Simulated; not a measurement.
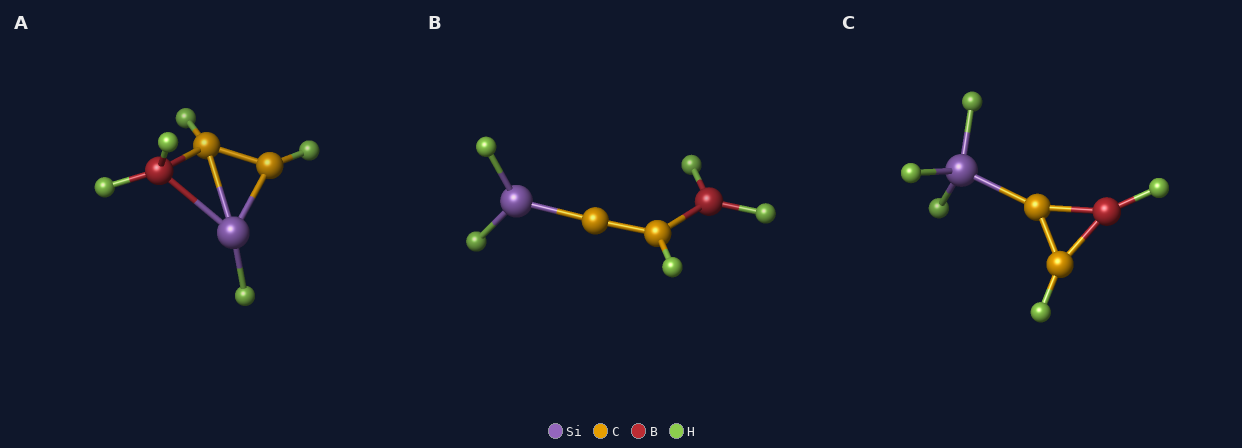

3 stationary structures of one formula. Geometries: PBE0-D4/def2-TZVP. Electronic energies: RHF-CCSD(T) (frozen core)/def2-TZVPP, without zero-point energy. No frequency run is at hand to confirm each as a minimum. Each is one conformer, not always the lowest.

**Which structure is the most stable?**

C is lowest; A lies 62.0 kJ/mol above it, B lies 134.7 kJ/mol above it.

Run times: 3 timed runs behind this (CCSD(T)/def2-TZVPP; inputs of 9 atoms) took 75 to 81 s of wall time each, on 2 threads of Arm Neoverse V1. The hosts were shared with other jobs. The program was a development build.
